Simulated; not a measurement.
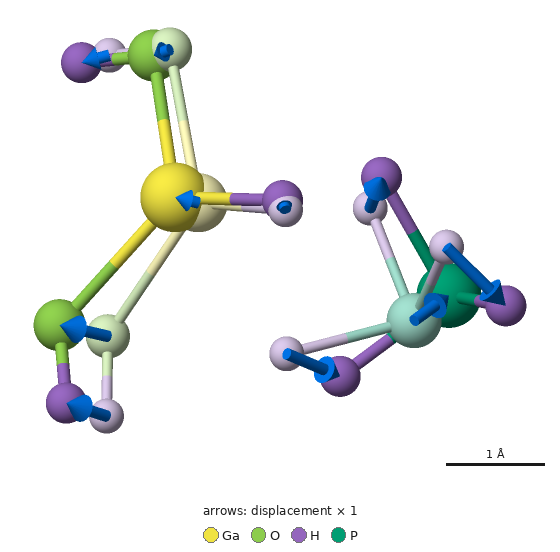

A relaxation of GaPH6O2. The starting structure is drawn faded, the final one solid; blue arrows show the displacements, at their true length. The two geometries are superimposed by the best rigid fit.

A ball-and-stick model, seen from a free direction.

The run was meant to prepare an end point of a later path (reaction) calculation, from a guessed geometry; whether the relaxed structure still is that end point isn't judged here.

Computed with an electronic-structure code, RKS B3LYP/def2-mTZVP.

The input:
```yaml
crystal:
  periodic: [false, false, false]
  atoms:
    - { symbol: Ga, position_ang: [-0.121915, -0.12754, -0.053453] }
    - { symbol: O, position_ang: [-0.170973, -0.578978, 1.686472] }
    - { symbol: H, position_ang: [-1.049321, -0.74746, 2.051063] }
    - { symbol: O, position_ang: [1.529454, -0.158776, -0.749123] }
    - { symbol: H, position_ang: [2.213628, -0.414957, -0.116085] }
    - { symbol: H, position_ang: [-1.352336, 0.171004, -0.95115] }
    - { symbol: P, position_ang: [0.293646, 2.956044, 1.537623] }
    - { symbol: H, position_ang: [1.654006, 2.761163, 1.156981] }
    - { symbol: H, position_ang: [-0.200238, 2.72631, 0.214229] }
    - { symbol: H, position_ang: [0.114849, 1.604988, 1.947044] }
basis:
  gaussian: { orbitals: def2-mTZVP }
hamiltonian:
  xc: b3lyp
relax:
  f_tol: 0.03
  max_steps: 50
```

Run as
```bash
dft run input.yaml --threads 4 --pin off --max-ram 5120MiB --backend cpu --events-out ev --progress --plain --runs-dir out
```

Describe the change and its energy.

Over 23 accepted moves (26 points after the start) the energy falls by 0.108 eV. Largest force component: 0.31 eV/Å at the start, 0.0099 eV/Å at the end. The line search rejected the trial steps at points 11, 18, 25 of the run, counted from 0. The forces were under the threshold at step 12 (counted from 0), but the run went on from there. The atom that moves furthest after the best rigid fit is H9 (0.91 Å). Largest moves by element: H 0.91 Å, O 0.66 Å, P 0.62 Å, Ga 0.26 Å. Among the contacts that change: Ga1–P7 3.495 → 4.182 Å.

Limits of the set-up: the start holds two separate molecules, 2.2 Å apart at their closest, whose relative position is a soft coordinate and is computed without a dispersion correction.

Timing: a run of the B3LYP/def2-mTZVP relaxation behind this (10 atoms in its input) took 1.9 min on 4 threads of Intel Xeon Platinum 8259CL (Skylake/Cascade Lake), with a peak memory of 0.33 GiB. The host was shared, so the time is rough. The program was a development build.
